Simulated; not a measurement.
**Frequency calculation of AlBH2OF2**

- system: AlBH2OF2
- method: HF/6-31G*, RHF

The geometry was optimised with HF/6-31G*. Figures and captions count atoms from 1; the log counts them from 0 in places.

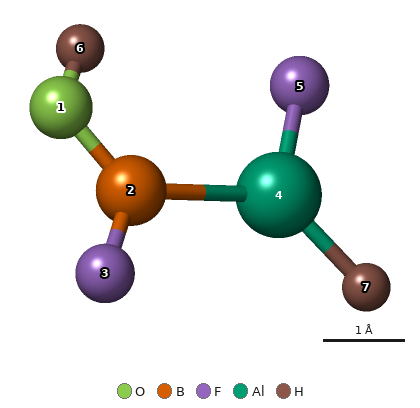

Fig. 1: The structure as given in the input (ball-and-stick view, seen at a tilt; atoms are numbered from 1 in the order of the input). Sticks mark near contacts. Bond lengths as drawn: Al–B 2.17 Å, Al–F 1.65 Å, Al–H 1.58 Å, B–F 1.32 Å, B–O 1.34 Å and H–O 0.95 Å.

**Input**
```yaml
crystal:
  periodic: [false, false, false]
  atoms:
    - {symbol: O, position_ang: [0.483072, -0.192655, 1.790794]}
    - {symbol: B, position_ang: [0.501989, -0.656588, 0.529658]}
    - {symbol: F, position_ang: [1.146816, -1.800821, 0.357837]}
    - {symbol: Al, position_ang: [-0.429606, 0.331168, -1.165498]}
    - {symbol: F, position_ang: [-1.191614, 1.743743, -0.786095]}
    - {symbol: H, position_ang: [0.020874, 0.624759, 1.905837]}
    - {symbol: H, position_ang: [-0.470330, -0.117707, -2.678133]}
basis:
  gaussian: {orbitals: "6-31G*"}
hamiltonian: {xc: hf}
phonons: {temperatures: {t_min: 298.15, t_max: 298.15, t_step: 1}}
```

Run on 1 thread of Intel Xeon (Granite Rapids), 16 GiB of memory available, shared host.

Launch command:
```bash
dft run run.yaml --threads 1 --pin off --max-ram 3480MiB --events-out events.jsonl --progress --plain --runs-dir runs
```

**Log**
```
Functional definition: HF
  name "HF"
  exchange = exact_x
  correlation = 0
809 factors; integrals over basis functions are off by at most 5.1e-4 eV
mean field evaluation 1: about -14735.3671 eV, gradient 4.5e1 eV
mean field evaluation 2: about -14735.4161 eV, gradient 4.5e1 eV
mean field evaluation 4: about -14739.3412 eV, gradient 2.6e0 eV
mean field evaluation 8: about -14739.3762 eV, gradient 2.2e-1 eV
mean field -14739.37629806 eV, -541.6620882455 hartree, gradient 2.4e-5 eV, S^2 0.000000; 0 other end points of the search recorded, 0 dependent functions left out
the calculation of the forces begins
reference -14739.37629806 eV, -541.6620882455 hartree; 23, 23 occupied and 60, 60 virtual orbitals, 809 factors
these checks for a lower state are left out or cut short: stability, starts, cluster_reference, orbital_swaps, neighbouring_geometries, increment
809 factors; integrals over basis functions are off by at most 5.1e-4 eV
mean field evaluation 16: about -14739.3762 eV, gradient 1.9e-4 eV
mean field -14739.37624056 eV, -541.6620861324 hartree, gradient 2.0e-6 eV, S^2 0.000000; 0 other end points of the search recorded, 0 dependent functions left out
[... from here on the field's lines of each further geometry are left out, up to the last ...]
the calculation of the forces begins
reference -14739.37625611 eV, -541.6620867039 hartree; 23, 23 occupied and 60, 60 virtual orbitals, 809 factors
these checks for a lower state are left out or cut short: stability, starts, cluster_reference, orbital_swaps, neighbouring_geometries, increment
809 factors; integrals over basis functions are off by at most 5.1e-4 eV
mean field -14739.37625264 eV, -541.6620865765 hartree, gradient 1.1e-6 eV, S^2 0.000000; 0 other end points of the search recorded, 0 dependent functions left out
the calculation of the forces begins
reference -14739.37625264 eV, -541.6620865765 hartree; 23, 23 occupied and 60, 60 virtual orbitals, 809 factors
Total energy: -14739.37629806 eV, -541.6620882455 hartree
Atom 0 at     0.483072    -0.192655     1.790794 Å, force     0.000358    -0.000740     0.000396 eV/Å
Atom 1 at     0.501989    -0.656588     0.529658 Å, force     0.000063     0.000676     0.000543 eV/Å
Atom 2 at     1.146816    -1.800821     0.357837 Å, force     0.000020    -0.000373    -0.000151 eV/Å
Atom 3 at    -0.429606     0.331168    -1.165498 Å, force    -0.000249     0.000695    -0.000517 eV/Å
Atom 4 at    -1.191614     1.743743    -0.786095 Å, force     0.000278    -0.000795    -0.000382 eV/Å
Atom 5 at     0.020874     0.624759     1.905837 Å, force    -0.000307     0.000271    -0.000633 eV/Å
Atom 6 at    -0.470330    -0.117707    -2.678133 Å, force    -0.000163     0.000266     0.000744 eV/Å
Dipole moment:    -0.103141     0.154274    -0.055881 e Å
Vibrations: 53.80 89.40 278.64 381.74 382.70 572.22 610.25 634.66 721.26 885.33 1059.46 1338.31 1458.17 2055.11 4140.11 cm⁻¹, zero-point energy 0.908876 eV
```

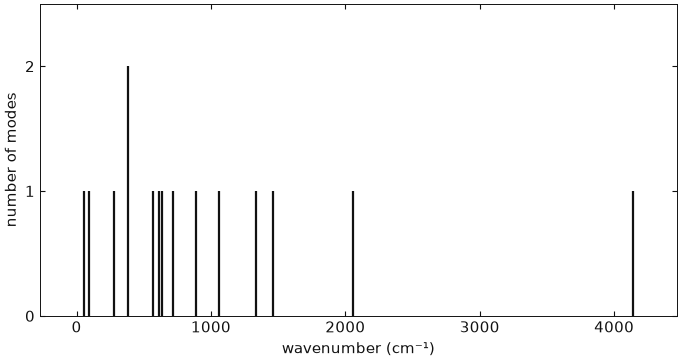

Fig. 2: Harmonic vibrational wavenumbers from the force constants; neighbouring modes closer than 19 cm⁻¹ are counted in one stick. 15 modes from 54 to 4140 cm⁻¹, none imaginary.

**Key numbers**

- outcome: converged
- total energy: −541.662088 hartree
- basis functions: 83
- largest force: 0.001 eV/Å
- zero-point energy: 0.033401 hartree
- dipole moment: 0.93 D
- wavenumbers, lowest and highest: 54 and 4140 cm⁻¹
- wall time: 30 s
- peak memory: 0.15 GiB
